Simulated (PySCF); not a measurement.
Frequency calculation of AlNH$_{2}$F$_{2}$

- system: AlNH$_{2}$F$_{2}$
- method: RKS PBE0-D4/def2-TZVP, density fitting (PySCF 2.14.0)

The geometry comes from this level: PBE0-D4/def2-TZVP.

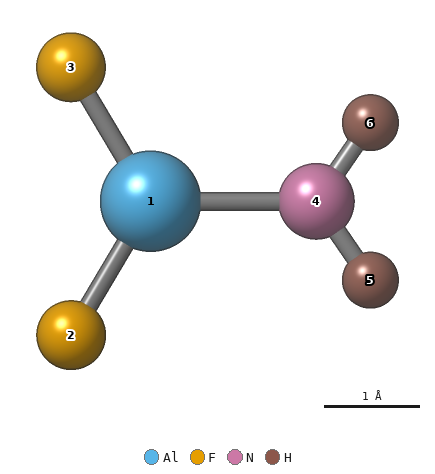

Fig. 1: The input geometry (ball-and-stick view, seen on its broad side; atoms are numbered from 1 in the order of the input). Sticks mark near contacts.

Input file
```python
import json, numpy as np
from pyscf import gto, scf, dft, mp, cc
EV, BOHR = 27.211386245988, 0.529177210903
mol = gto.M(atom="""
Al -0.022111 -0.570202 0.236985
F 0.005641 -1.600808 -1.038500
F -1.406746 -0.433267 1.105447
N 1.392233 0.360958 0.660372
H 2.268755 0.320095 0.168322
H 1.439484 1.007888 1.429242
""", basis="def2-tzvp", charge=0, spin=0, max_memory=8670, verbose=0)
def mean_field(mol, dm=None):
    mf = dft.RKS(mol, xc="pbe0").density_fit()
    mf.conv_tol = 1e-9; mf.grids.level = 4
    mf.kernel(dm0=dm)
    if not mf.converged: mf = mf.newton().run(mf.mo_coeff, mf.mo_occ)
    assert mf.converged
    return mf
def d4(mol):
    from pyscf.dispersion.dftd4 import DFTD4Dispersion
    real = gto.M(atom=[(mol.atom_pure_symbol(i), mol.atom_coord(i)) for i in range(6)], unit='B', charge=mol.charge, spin=None, basis='def2-svp', verbose=0)
    r = DFTD4Dispersion(real, xc="pbe0", atm=True).get_dispersion(grad=True); return r["energy"], r["gradient"]
def energy_and_gradient(mol, dm=None):
    mf = mean_field(mol, dm); e, g = d4(mol)
    return mf, (mf.e_tot + e) * EV, (mf.nuc_grad_method().kernel()[:6] + g) * EV / BOHR
out = {}
from pyscf.hessian import thermo
mf = mean_field(mol); n = mol.natm; h = mf.Hessian().kernel(); x0 = mol.atom_coords()
for i in range(n):
    for a in range(3):
        g = []
        for s in (1, -1):
            x = x0.copy(); x[i, a] += s * 0.005; g.append(d4(mol.set_geom_(x, unit='B', inplace=False))[1])
        h[i, :, a, :] += (g[0] - g[1]) / 0.01
for i in range(n): h[i, i] -= h[i].sum(0)  # translational sum rule: the analytic Hessian lacks the grid's response
w = thermo.harmonic_analysis(mol, h, imaginary_freq=False)['freq_wavenumber']; r = w[w > 0] * 1.239842e-4; T = [298.15, 498.15, 698.15, 898.15]
print("Vibrations: " + " ".join(f"{a:.2f}" for a in w) + f" cm⁻¹, zero-point energy {r.sum() / 2:.6f} eV")
A = [r.sum() / 2 + 8.617333e-5 * t * np.log(1 - np.exp(-r / 8.617333e-5 / t)).sum() for t in T]
out.update(energy=(mf.e_tot + d4(mol)[0]) * EV, converged=True, hessian=(h.transpose(0, 2, 1, 3).reshape(3 * n, -1) * EV / BOHR**2).round(5).tolist(), temperatures=T, free_energy=A)
out['s2'] = mf.spin_square()[0]; out['nelec'] = mol.nelec
print(f"Total energy {out['energy']:.6f} eV, <S^2> {out['s2']:.4f}")
json.dump(out, open("out.json", "w"), default=float)
```

Launched with:
```bash
OMP_NUM_THREADS=4 python run.py
```

Output
```
Vibrations: 200.38 245.69 286.79 370.54 378.40 677.73 688.20 934.02 939.06 1564.11 3624.71 3716.44 cm⁻¹, zero-point energy 0.844709 eV
Total energy -13551.960561 eV, <S^2> 0.0000
```

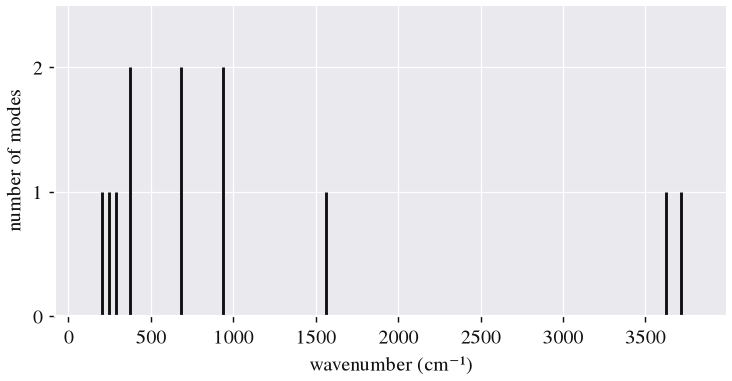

Fig. 2: Harmonic vibrational wavenumbers from the force constants; neighbouring modes closer than 16 cm⁻¹ are counted in one stick. 12 modes from 200 to 3716 cm⁻¹, none imaginary.

Results in brief

| quantity | value |
| --- | --- |
| outcome | converged |
| total energy | −13551.9606 eV |
| hardware | 4 threads of Arm Neoverse V2, 23 GiB of memory available, shared host |
| wall time | 1.8 min (CPU time 6.4 min) |
| peak memory | 1.9 GiB |
